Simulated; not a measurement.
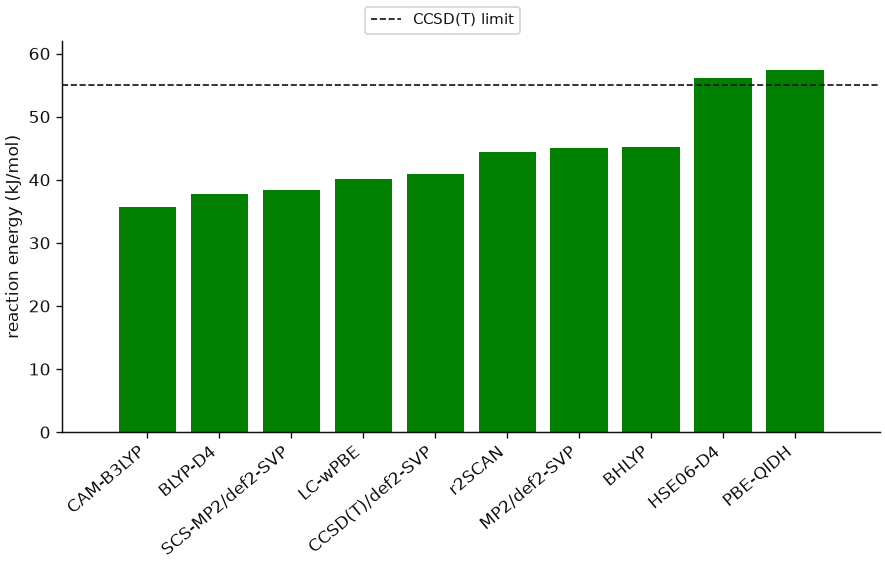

Electronic reaction energy of CH₄BrFSn (F[CH2][SnH2][Br]) + HF (F) → CH₄F₂Sn (F[CH2][SnH2][F]) + HBr (Br) (SMILES in brackets) at several levels (functionals in def2-TZVPP unless a basis is named), isolated molecules at PBE0-D4 triple-zeta geometries, minima by their frequencies, no zero-point or thermal terms. The line is frozen-core CCSD(T) at the basis limit (MP2 extrapolated from triple and quadruple zeta, plus CCSD(T) less MP2 in a smaller set). PBE-QIDH holds a correlation term that converges slowly with the basis, so part of the distance to the limit is basis error. No dispersion term is added to CAM-B3LYP, LC-wPBE, r2SCAN, BHLYP and PBE-QIDH. The distance of SCS-MP2/def2-SVP, CCSD(T)/def2-SVP and MP2/def2-SVP to the limit includes basis error. Core potentials past Kr. The limit lies 5.1 kJ/mol from CCSD(T)/def2-TZVPP, so the line itself is uncertain by a part of that.

**What range do the values span, the line included?**

From 35.7 kJ/mol (CAM-B3LYP) to 57.4 kJ/mol (PBE-QIDH).

**Give the values.**

```
           level  kJ/mol  less CCSD(T) limit
       CAM-B3LYP    35.7               −19.3
         BLYP-D4    37.8               −17.2
SCS-MP2/def2-SVP    38.3               −16.7
         LC-wPBE    40.1               −14.9
CCSD(T)/def2-SVP    41.0               −14.0
          r2SCAN    44.3               −10.7
    MP2/def2-SVP    45.1                −9.9
           BHLYP    45.2                −9.8
        HSE06-D4    56.1                 1.1
        PBE-QIDH    57.4                 2.4
   CCSD(T) limit    55.0                 0.0
```

Caveats: no scalar relativity up to krypton; outer-core shells are correlated without core-valence functions, which makes the correlated values less sure; spin-orbit coupling is left out, and with Sn it can shift these values; one conformer of each flexible molecule.
